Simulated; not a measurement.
# NaF: structure types compared, part 2 of 3

Aim: relax 2 candidate structures of NaF by the same steps and rank them by energy.

DFT PBE, scalar-relativistic, plane waves, PAW. The steps go on from the part before.

**6. Coarse relaxation (candidate B)**

File input.yaml:

```yaml
crystal:
  lattice:
    - [2.4733703428, -1.8074081037, 0.0]
    - [2.4733703428, 1.8074081037, 0.0]
    - [-0.8977684277, 0.0, 5.3419243998]
  atoms:
    - { symbol: Na, position: [0.0, 0.5, 0.0] }
    - { symbol: Na, position: [0.5, 0.0, 0.5] }
    - { symbol: F, position: [0.5816, 0.4184, 0.25] }
    - { symbol: F, position: [0.4184, 0.5816, 0.75] }
basis:
  ecutwfc: 420
kpoints:
  mp_grid: { grid: [6, 6, 4] }
hamiltonian:
  xc: pbe
scf:
  occupations: { method: gaussian, width: 0.1 }
  lower_state_search: "off"
output:
  forces: true
  stress: true
  eigenvalues: true
relax:
  adjacent_minimum: "off"
  f_tol: 0.04
  max_steps: 70
  cell: { stress_tol: 0.4 }
```

The run is started by

```bash
$ dft run input.yaml --threads 1 --pin off --max-ram 2560MiB --backend cpu --events-out ev --progress --plain --runs-dir out
```

The program printed:

```text
Warning: RAYON_NUM_THREADS=1 ignored (pool sized by the plan → 1); use --threads N
Engine: dft, aarch64-unknown-linux-gnu
Pseudopotentials: kind: paw
Pseudopotential: Na, paw, valence charge 9, recommended cutoff 420 eV (normal), Na.paw
Pseudopotential: F, paw, valence charge 7, recommended cutoff 420 eV (normal), F.paw
Functional definition: PBE
  parameter kappa = 0.804
  parameter beta = 0.06672455060314922
  exchange = pbe_x(kappa = kappa, mu = beta*pi^2/3)
  correlation = pbe_c(beta = beta)
Crystal: 4 atoms, lattice volume = 47.761 Å³
Basis set: ecut = 420 eV, 917 PW (Γ), exchange–correlation on 48×48×80 points (8 copies of the dense FFT grid, shifted against one another)
Bands: 20, of which v1, the nominal top of the filled ones, is band 16 counted from 1 (15 counted from 0)
Symmetry: 4 space group operations
Space group: C2/c (ITA 15), of the structure as read, at distance tolerance 3.6e-5 Å
k-points: 47 of 144
Non-local potential: Na, projectors of the file, l = 0: 3, l = 1: 2, l = 2: 1
Non-local potential: F, projectors of the file, l = 0: 2, l = 1: 2, l = 2: 1
PAW form: soft (Blöchl's): semilocal exchange-correlation on the pseudo side does not see the compensation charge
PAW one-centre angular grid: Na, 110 points (default); XC on 64 Gauss nodes
PAW one-centre angular grid: F, 110 points (default); XC on 64 Gauss nodes
Initial density: superposition of atomic densities (neutral atoms: chi_scale 0, normalization atom), corrected by the library's trained network
Initial wavefunctions: pseudopotential atomic-orbital guess
Functional: x = pbe(κ = 0.804, μ = 0.2195149727645171), c = pbe(β = 0.06672455060314922)
SCF iter   1: F=—  HF=-4593.793550 eV  |F-HF|=—  |Δ(HF+E_count)|=         —  Δρ=1.05e-3  dr2=2.16e-4  ethr=1.77e-3  ⟨swp⟩=5.2  Hψ=4175  notcnv=0
preconditioner: auto → none  [insulator: Δε(μ)=5.869 eV  Ē_g=23.346 eV  σ=0.100 eV  W_gap=1.00  n_scr=12 (ndim 8)  ℏωp=28.4 eV  f_vac=0.193  D(μ)=0.00/eV (n_scr^D=0)  ε∞_Penn≈2.5]
SCF iter   2: F=—  HF=-4593.793130 eV  |F-HF|=—  |Δ(HF+E_count)|=   4.21e-4  Δρ=4.48e-4  dr2=3.67e-5  ethr=6.73e-7  ⟨swp⟩=2.0  Hψ=2044  notcnv=0
SCF iter   3: F=—  HF=-4593.793192 eV  |F-HF|=—  |Δ(HF+E_count)|=   6.27e-5  Δρ=2.03e-4  dr2=7.93e-6  ethr=1.15e-7  ⟨swp⟩=2.3  Hψ=1618  notcnv=0
SCF iter   4: F=—  HF=-4593.793238 eV  |F-HF|=—  |Δ(HF+E_count)|=   4.54e-5  Δρ=7.58e-5  dr2=1.66e-6  ethr=2.48e-8  ⟨swp⟩=2.0  Hψ=1598  notcnv=0
iter 5 did not close the SCF: its close was put off for the readings that it lacked (scf_convergence_deferred on its scf_iter line)
SCF iter   5: F=-4593.793237 eV  HF=-4593.793237 eV  |F-HF|=5.59e-8  |Δ(HF+E_count)|=   3.06e-7  Δρ=1.99e-5  dr2=6.72e-8  ethr=5.20e-9  ⟨swp⟩=2.0  Hψ=1313  notcnv=0
SCF iter   6: F=-4593.793237 eV  HF=-4593.793237 eV  |F-HF|=9.33e-10  |Δ(HF+E_count)|=   1.01e-8  Δρ=2.35e-6  dr2=1.21e-9  ethr=2.10e-10  ⟨swp⟩=2.6  Hψ=3573  notcnv=0
SCF 1 converged in 6 iterations: F = -4593.793237 eV  dr2 = 1.21e-9
relax step   1: F+E_penalty+E_count = -4593.79323739 eV  Δ(F+E_penalty+E_count) = +0.000e0 eV  max|allowed force component| = 7.635e-1 eV/Å  Δτ_max = 0.0000 Å  P = +16.093 GPa  Ω = 47.761 Å³  (6 SCF iters, dr2 threshold 1.00e-7 eV, accepted)
Crystal: 4 atoms, lattice volume = 49.924 Å³
Basis set: ecut = 420 eV, 961 PW (Γ), exchange–correlation on 48×48×80 points (8 copies of the dense FFT grid, shifted against one another)
Initial density: handed on by an earlier stage of this run
Initial wavefunctions: those handed on with the density
iter 1 solved again at ethr=4.98e-5 eV; its pass at ethr=3.10e-3 eV (dr2=1.59e-2 eV) is discarded
SCF iter   1: F=—  HF=-4594.147196 eV  |F-HF|=—  |Δ(HF+E_count)|=         —  Δρ=9.07e-3  dr2=1.56e-2  ethr=4.98e-5  ⟨swp⟩=1.0  Hψ=5029  notcnv=0
preconditioner: auto → none  [insulator: Δε(μ)=5.877 eV  Ē_g=23.087 eV  σ=0.100 eV  W_gap=1.00  n_scr=14 (ndim 8)  ℏωp=27.8 eV  f_vac=0.206  D(μ)=0.00/eV (n_scr^D=0)  ε∞_Penn≈2.5]
SCF iter   2: F=—  HF=-4594.143379 eV  |F-HF|=—  |Δ(HF+E_count)|=   3.82e-3  Δρ=3.92e-3  dr2=2.09e-3  ethr=4.89e-5  ⟨swp⟩=2.5  Hψ=1676  notcnv=0
SCF iter   3: F=—  HF=-4594.143637 eV  |F-HF|=—  |Δ(HF+E_count)|=   2.58e-4  Δρ=1.42e-3  dr2=3.82e-4  ethr=6.52e-6  ⟨swp⟩=2.0  Hψ=1217  notcnv=0
SCF iter   4: F=—  HF=-4594.143554 eV  |F-HF|=—  |Δ(HF+E_count)|=   8.27e-5  Δρ=5.11e-4  dr2=5.59e-5  ethr=1.19e-6  ⟨swp⟩=2.0  Hψ=1387  notcnv=0
SCF iter   5: F=—  HF=-4594.143548 eV  |F-HF|=—  |Δ(HF+E_count)|=   6.90e-6  Δρ=8.82e-5  dr2=1.11e-6  ethr=1.75e-7  ⟨swp⟩=2.0  Hψ=1219  notcnv=0
SCF iter   6: F=-4594.143548 eV  HF=-4594.143548 eV  |F-HF|=3.20e-8  |Δ(HF+E_count)|=   7.19e-7  Δρ=1.13e-5  dr2=2.65e-8  ethr=1.25e-9  ⟨swp⟩=5.1  Hψ=3979  notcnv=0
SCF 2 converged in 6 iterations: F = -4594.143548 eV  dr2 = 2.65e-8
relax step   2: F+E_penalty+E_count = -4594.14354828 eV  Δ(F+E_penalty+E_count) = -3.503e-1 eV  max|allowed force component| = 6.370e-1 eV/Å  Δτ_max = 0.0506 Å  P = +9.548 GPa  Ω = 49.924 Å³  energy of the carried Pulay correction = -6.302e-3 eV  (6 SCF iters, dr2 threshold 4.00e-7 eV, accepted)
Crystal: 4 atoms, lattice volume = 52.499 Å³
Basis set: ecut = 420 eV, 1025 PW (Γ), exchange–correlation on 48×48×80 points (8 copies of the dense FFT grid, shifted against one another)
iter 1 solved again at ethr=1.50e-4 eV; its pass at ethr=3.10e-3 eV (dr2=4.79e-2 eV) is discarded
SCF iter   1: F=—  HF=-4594.430062 eV  |F-HF|=—  |Δ(HF+E_count)|=         —  Δρ=1.57e-2  dr2=4.73e-2  ethr=1.50e-4  ⟨swp⟩=1.0  Hψ=5012  notcnv=0
preconditioner: auto → none  [insulator: Δε(μ)=5.808 eV  Ē_g=22.850 eV  σ=0.100 eV  W_gap=1.00  n_scr=16 (ndim 8)  ℏωp=27.1 eV  f_vac=0.201  D(μ)=0.00/eV (n_scr^D=0)  ε∞_Penn≈2.4]
SCF iter   2: F=—  HF=-4594.418138 eV  |F-HF|=—  |Δ(HF+E_count)|=   1.19e-2  Δρ=6.57e-3  dr2=5.99e-3  ethr=1.48e-4  ⟨swp⟩=2.0  Hψ=1375  notcnv=0
SCF iter   3: F=—  HF=-4594.418841 eV  |F-HF|=—  |Δ(HF+E_count)|=   7.03e-4  Δρ=2.52e-3  dr2=1.32e-3  ethr=1.87e-5  ⟨swp⟩=2.0  Hψ=1222  notcnv=0
SCF iter   4: F=—  HF=-4594.418678 eV  |F-HF|=—  |Δ(HF+E_count)|=   1.63e-4  Δρ=8.66e-4  dr2=1.11e-4  ethr=4.13e-6  ⟨swp⟩=2.0  Hψ=1268  notcnv=0
SCF iter   5: F=—  HF=-4594.418692 eV  |F-HF|=—  |Δ(HF+E_count)|=   1.42e-5  Δρ=1.62e-4  dr2=3.07e-6  ethr=3.46e-7  ⟨swp⟩=2.0  Hψ=1195  notcnv=0
SCF iter   6: F=-4594.418694 eV  HF=-4594.418694 eV  |F-HF|=5.63e-8  |Δ(HF+E_count)|=   2.02e-6  Δρ=1.49e-5  dr2=5.01e-8  ethr=1.25e-9  ⟨swp⟩=5.2  Hψ=4194  notcnv=0
SCF 3 converged in 6 iterations: F = -4594.418694 eV  dr2 = 5.01e-8
relax step   3: F+E_penalty+E_count = -4594.41869440 eV  Δ(F+E_penalty+E_count) = -2.751e-1 eV  max|allowed force component| = 4.976e-1 eV/Å  Δτ_max = 0.1044 Å  P = +2.926 GPa  Ω = 52.499 Å³  energy of the carried Pulay correction = -1.345e-2 eV  (6 SCF iters, dr2 threshold 4.00e-7 eV, accepted)
[... from here on, the SCF cycles and remarks between the steps are left out ...]
relax step   4: F+E_penalty+E_count = -4594.62768183 eV  Δ(F+E_penalty+E_count) = -2.090e-1 eV  max|allowed force component| = 4.277e-1 eV/Å  Δτ_max = 0.2000 Å  P = +1.414 GPa  Ω = 50.899 Å³  energy of the carried Pulay correction = -9.054e-3 eV  (6 SCF iters, dr2 threshold 4.00e-7 eV, accepted)
relax step   5: F+E_penalty+E_count = -4594.74318903 eV  Δ(F+E_penalty+E_count) = -1.155e-1 eV  max|allowed force component| = 1.129e-1 eV/Å  Δτ_max = 0.2000 Å  P = +0.529 GPa  Ω = 49.773 Å³  energy of the carried Pulay correction = -5.872e-3 eV  (6 SCF iters, dr2 threshold 4.00e-7 eV, accepted)
relax step   6: F+E_penalty+E_count = -4594.74834927 eV  Δ(F+E_penalty+E_count) = -5.160e-3 eV  max|allowed force component| = 5.336e-3 eV/Å  Δτ_max = 0.0511 Å  P = -0.053 GPa  Ω = 50.132 Å³  energy of the carried Pulay correction = -6.893e-3 eV  (5 SCF iters, dr2 threshold 4.00e-7 eV, accepted)
relax step   7: F+E_penalty+E_count = -4594.82732378 eV  Δ(F+E_penalty+E_count) = -7.897e-2 eV  max|allowed force component| = 5.461e-3 eV/Å  Δτ_max = 0.0000 Å  P = +1.998 GPa  Ω = 50.132 Å³  stress off target by 5.03e0 GPa  SCF on the basis re-selected at this cell (its energy is not comparable with the rows above)  (6 SCF iters)
relax step   8: F+E_penalty+E_count = -4594.85322122 eV  Δ(F+E_penalty+E_count) = -2.590e-2 eV  max|allowed force component| = 1.949e-4 eV/Å  Δτ_max = 0.0026 Å  P = +0.451 GPa  Ω = 51.378 Å³  energy of the carried Pulay correction = -4.033e-3 eV  (5 SCF iters, dr2 threshold 4.00e-7 eV, accepted)
relax step   9: F+E_penalty+E_count = -4594.85323281 eV  Δ(F+E_penalty+E_count) = -1.159e-5 eV  max|allowed force component| = 2.029e-5 eV/Å  Δτ_max = 0.0001 Å  P = -0.003 GPa  Ω = 51.807 Å³  energy of the carried Pulay correction = -5.630e-3 eV  (5 SCF iters, dr2 threshold 4.00e-7 eV, accepted)
relax step  10: F+E_penalty+E_count = -4594.86183592 eV  Δ(F+E_penalty+E_count) = -8.603e-3 eV  max|allowed force component| = 2.267e-5 eV/Å  Δτ_max = 0.0000 Å  P = +0.131 GPa  Ω = 51.807 Å³  stress off target by 5.01e-1 GPa  SCF on the basis re-selected at this cell (its energy is not comparable with the rows above)  (5 SCF iters)
relax step  11: F+E_penalty+E_count = -4594.86197933 eV  Δ(F+E_penalty+E_count) = -1.434e-4 eV  max|allowed force component| = 2.389e-5 eV/Å  Δτ_max = 0.0000 Å  P = +0.009 GPa  Ω = 51.937 Å³  energy of the carried Pulay correction = -3.625e-4 eV  (4 SCF iters, dr2 threshold 4.00e-7 eV, accepted)
iter 1 solved again at ethr=8.91e-9 eV; its pass at ethr=3.10e-3 eV (dr2=2.85e-6 eV) is discarded
SCF iter   1: F=—  HF=-4594.862625 eV  |F-HF|=—  |Δ(HF+E_count)|=         —  Δρ=4.16e-5  dr2=1.36e-7  ethr=8.91e-9  ⟨swp⟩=3.0  Hψ=6670  notcnv=0
preconditioner: auto → none  [insulator: Δε(μ)=6.087 eV  Ē_g=23.112 eV  σ=0.100 eV  W_gap=1.00  n_scr=16 (ndim 8)  ℏωp=27.3 eV  f_vac=0.127  D(μ)=0.00/eV (n_scr^D=0)  ε∞_Penn≈2.4]
SCF iter   2: F=—  HF=-4594.862484 eV  |F-HF|=—  |Δ(HF+E_count)|=   1.41e-4  Δρ=2.00e-5  dr2=3.48e-8  ethr=4.24e-10  ⟨swp⟩=2.0  Hψ=1692  notcnv=0
SCF iter   3: F=—  HF=-4594.862484 eV  |F-HF|=—  |Δ(HF+E_count)|=   1.08e-7  Δρ=7.36e-6  dr2=1.68e-8  ethr=1.09e-10  ⟨swp⟩=2.0  Hψ=1448  notcnv=0
SCF iter   4: F=-4594.862484 eV  HF=-4594.862484 eV  |F-HF|=3.81e-10  |Δ(HF+E_count)|=   3.98e-9  Δρ=9.92e-7  dr2=1.30e-10  ethr=8.00e-12  ⟨swp⟩=2.0  Hψ=3131  notcnv=0
SCF 12 converged in 4 iterations: F = -4594.862484 eV  dr2 = 1.30e-10
relax step  12: F+E_penalty+E_count = -4594.86248362 eV  Δ(F+E_penalty+E_count) = -5.043e-4 eV  max|allowed force component| = 2.229e-5 eV/Å  Δτ_max = 0.0000 Å  P = +0.013 GPa  Ω = 51.937 Å³  stress off target by 8.34e-2 GPa  SCF on the basis re-selected at this cell (its energy is not comparable with the rows above)  (4 SCF iters)
basis re-selected at this cell: Δ(F+E_penalty+E_count) = -5.043e-4 eV, ΔP = +0.005 GPa vs the last step (what re-selecting the basis moved, of the pressure what is left beyond the Pulay correction that the steps carried, after the strain that the cell walked since its last selection, with what the two solves' SCF thresholds leave and, on support functions, any second-order correction that the steps lacked; it is no measure of the basis error at this ecutwfc). This SCF's stress stands 8.34e-2 GPa from its target on what of the cell is left free (relax.cell.stress_tol is 4.00e-1 GPa) and its largest allowed force component is 2.23e-5 eV/Å (relax.f_tol is 4.00e-2 eV/Å): within both
SCF converged after 4 iterations
Free energy (F): -4594.862484 eV
Harris-Foulkes:  -4594.862484 eV  (|F-HF|=3.81e-10)
Internal energy: -4594.862484 eV  (E = F + TS)
E sigma→0 (E₀):  -4594.862484 eV
Fermi energy:    3.754983 eV
--- Per-component energies (eV) ---
  E_band       = -478.226741
  E_kinetic    = 657.586742
  E_local      = -3438.169098  (includes V_loc(G=0)·N_el)
  E_nonlocal   = 377.185966
  E_hartree    = 1222.260095
  E_xc         = -240.156350
  E_vxc        = -308.026190  (∫ρ·V_xc dr)
  E_paw        = -927.176519  (= ΣΔE_a)
  E_vpaw       = -211.328277  (= ΣTr[D̂ρ^β])
  E_aug_tail   = 0.004209  (compensation charges beyond the density's cutoff)
  E_ewald      = -2246.397528
  E_smearing   = -0.000000  (= −TS)
  E_closure    = 0.000000  (closes the sum)
  Σ components = -4594.862484   (vs F -4594.862484, Δ=0.00e0)
--- Forces (eV/Å), atoms counted from 1 ---
  atom   1  Na     0.00000000     0.00000000     0.00000000
  atom   2  Na     0.00000000     0.00000000     0.00000000
  atom   3  F     -0.00000000     0.00002229    -0.00000000
  atom   4  F      0.00000000    -0.00002229     0.00000000
  max |Σ_I F_I| component: 8.84e-29 eV/Å
--- Stress (GPa, compression-positive) ---
        0.061439       0.000000      -0.041572
        0.000000      -0.026579      -0.000000
       -0.041572      -0.000000       0.004652
  P = ⅓ Tr σ = 0.0132 GPa (0.132 kbar)
--- Band table (eV; the first three rows and the last of 47) ---
  k-point 0: bands = ["-46.4944", "-46.4837", "-19.0630", "-18.3833", "-18.3754", "-18.3749", "-18.3646", "-18.3645", "-18.3640", "-17.5682", "-0.7813", "0.4782", "0.4803", "0.7087", "0.7094", "0.7107", "6.7983", "11.2356", "12.8205", "19.3828"]
  k-point 1: bands = ["-46.4928", "-46.4853", "-19.0140", "-18.6497", "-18.3738", "-18.3734", "-18.3661", "-18.3658", "-18.0812", "-17.6346", "-0.6044", "0.4318", "0.5112", "0.5135", "0.6748", "0.6761", "7.3267", "10.1641", "13.8741", "17.6727"]
  k-point 2: bands = ["-46.4891", "-46.4891", "-18.8715", "-18.8715", "-18.3700", "-18.3700", "-18.3696", "-18.3696", "-17.8186", "-17.8186", "-0.1327", "-0.1327", "0.5923", "0.5923", "0.5940", "0.5940", "8.6116", "8.6116", "15.5861", "15.5861"]
  k-point 46: bands = ["-46.4820", "-46.4820", "-18.8455", "-18.8455", "-18.4165", "-18.4165", "-18.3930", "-18.3930", "-17.7720", "-17.7720", "-0.4552", "-0.4552", "0.1753", "0.1753", "0.3990", "0.3990", "11.8673", "11.8673", "13.6280", "13.6280"]
--- Relaxed structure (9 steps of the walk, 9 accepted, 3 SCFs on fresh bases) ---
  F+E_penalty+E_count = -4594.86248362 eV   max|allowed force component| = 2.229e-5 eV/Å   (the final SCF, on the basis selected at the relaxed cell)
  cell:  # Å, volume = 51.9371 Å³
    - [2.868108641986364, -1.6629867108033909, -0.21385058313396624]
    - [2.868108641986364, 1.6629867108033909, -0.21385058313396624]
    - [-1.5029172823894639, 0.0, 5.556630322008977]
  atoms:
    - { symbol: Na, position: [1.474514954580286e-17, 0.49999999999999994, 0.0] }
    - { symbol: Na, position: [0.5, 0.0, 0.5] }
    - { symbol: F, position: [0.7500028410328106, 0.24999715896718921, 0.25] }
    - { symbol: F, position: [0.2499971589671892, 0.7500028410328107, 0.7499999999999999] }
```

Wall time 22 s (1 thread of Arm Neoverse V2, shared host); peak memory 0.33 GiB.

Step by step:

| step | E - E(step 1) (eV/cell) | largest force component (eV/Å) | pressure (GPa) | volume (Å³) |
| --- | --- | --- | --- | --- |
| 1 | 0.0000 | 0.7635 | 16.09 | 47.76 |
| 2 | -0.3503 | 0.6370 | 9.55 | 49.92 |
| 3 | -0.6255 | 0.4976 | 2.93 | 52.50 |
| 4 | -0.8344 | 0.4277 | 1.41 | 50.90 |
| 5 | -0.9500 | 0.1129 | 0.53 | 49.77 |
| 6 | -0.9551 | 0.0053 | -0.05 | 50.13 |
| 7 | -1.0341 | 0.0055 | 2.00 | 50.13 |
| 8 | -1.0600 | 0.0002 | 0.45 | 51.38 |
| 9 | -1.0600 | 0.0000 | 0.00 | 51.81 |
| 10 | -1.0686 | 0.0000 | 0.13 | 51.81 |
| 11 | -1.0687 | 0.0000 | 0.01 | 51.94 |
| 12 | -1.0692 | 0.0000 | 0.01 | 51.94 |

Step 1 is the start. Steps 7, 10, 12 each repeat the geometry before them on a plane-wave basis chosen anew, so the energy can jump there without any move.

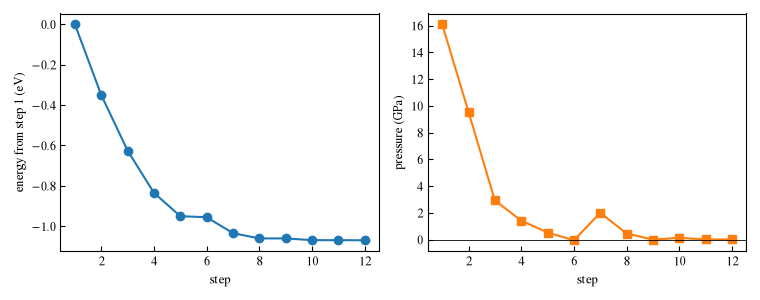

Energy and pressure along the relaxation.

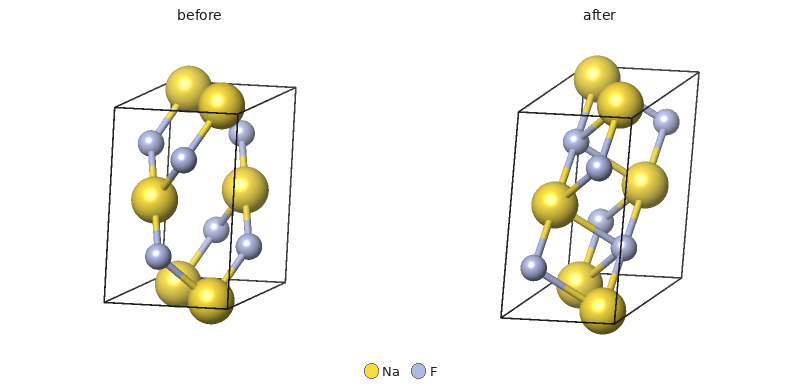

The structure before (left) and after (right) the relaxation, drawn at the same scale.

Lengths and angles in the start's conventional setting:

|  | before | after | change |
| --- | --- | --- | --- |
| a (Å) | 4.947 | 5.752 | +16.3 % |
| b (Å) | 3.615 | 3.326 | -8.0 % |
| c (Å) | 5.417 | 5.756 | +6.3 % |
| β (°) | 99.54 | 109.40 | +9.9 % |
| volume (Å³/atom) | 11.94 | 12.98 | +8.7 % |
| shortest distance (Å) | 2.060 | 2.348 | +14.0 % |
| space group (0.01 Å) | C2/c | Fm-3m | changed |

**7. Full relaxation (candidate B)**

File input.yaml:

```yaml
crystal:
  lattice:
    - [0.0, 2.3503875886, 2.3503875886]
    - [2.3503875886, 0.0, 2.3503875886]
    - [2.3503875886, 2.3503875886, 0.0]
  atoms:
    - { symbol: Na, position: [0.0, 0.0, 0.0] }
    - { symbol: F, position: [0.5, 0.5, 0.5] }
basis:
  ecutwfc: 420
kpoints:
  mp_grid: { grid: [8, 8, 8] }
hamiltonian:
  xc: pbe
scf:
  occupations: { method: gaussian, width: 0.02 }
output:
  forces: true
  stress: true
  eigenvalues: true
relax:
  adjacent_minimum: "off"
  f_tol: 0.01
  max_steps: 80
  cell: { stress_tol: 0.05 }
```

The run is started by

```bash
$ dft run input.yaml --threads 1 --pin off --max-ram 2560MiB --backend cpu --events-out ev --progress --plain --runs-dir out
```

The program printed, cut to the lines that bear on the results:

```text
Warning: RAYON_NUM_THREADS=1 ignored (pool sized by the plan → 1); use --threads N
[...]
Pseudopotentials: kind: paw
Pseudopotential: Na, paw, valence charge 9, recommended cutoff 420 eV (normal), Na.paw
Pseudopotential: F, paw, valence charge 7, recommended cutoff 420 eV (normal), F.paw
Functional definition: PBE
[...]
Crystal: 2 atoms, lattice volume = 25.969 Å³
[...]
--- Relaxed structure (1 steps of the walk, 1 accepted, 1 SCFs on fresh bases) ---
  F+E_penalty+E_count = -2297.43129257 eV   max|allowed force component| = 8.165e-29 eV/Å   (the final SCF, on the basis selected at the relaxed cell)
  cell:  # Å, volume = 25.9686 Å³
    - [0.0, 2.3503875886, 2.3503875886]
    - [2.3503875886, 0.0, 2.3503875886]
    - [2.3503875886, 2.3503875886, 0.0]
  atoms:
    - { symbol: Na, position: [0.0, 0.0, 0.0] }
    - { symbol: F, position: [0.49999999999999994, 0.49999999999999994, 0.49999999999999994] }
```

Run time: 1.4 s. Hardware: 1 thread of Arm Neoverse V2, shared host; peak memory 0.26 GiB.

Relaxation path:

| step | E - E(step 1) (eV/cell) | largest force component (eV/Å) | pressure (GPa) | volume (Å³) |
| --- | --- | --- | --- | --- |
| 1 | 0.0000 | 0.0000 | 0.01 | 25.97 |
| 2 | 0.0000 | 0.0000 | 0.01 | 25.97 |

Step 1 is the start. Step 2 repeats the geometry before it on a plane-wave basis chosen anew for that cell, so its energy need not be comparable with the rows above.

Lengths and angles in the start's conventional setting:

|  | before | after | change |
| --- | --- | --- | --- |
| a (Å) | 4.701 | 4.701 | 0.0 % |
| b (Å) | 4.701 | 4.701 | 0.0 % |
| c (Å) | 4.701 | 4.701 | 0.0 % |
| volume (Å³/atom) | 12.98 | 12.98 | 0.0 % |
| shortest distance (Å) | 2.350 | 2.350 | 0.0 % |
| space group (0.01 Å) | Fm-3m | Fm-3m | same |

Forces and stress were held to the start's 48 operations: a distortion of lower symmetry was not tested.

[end of part 2 of 3]
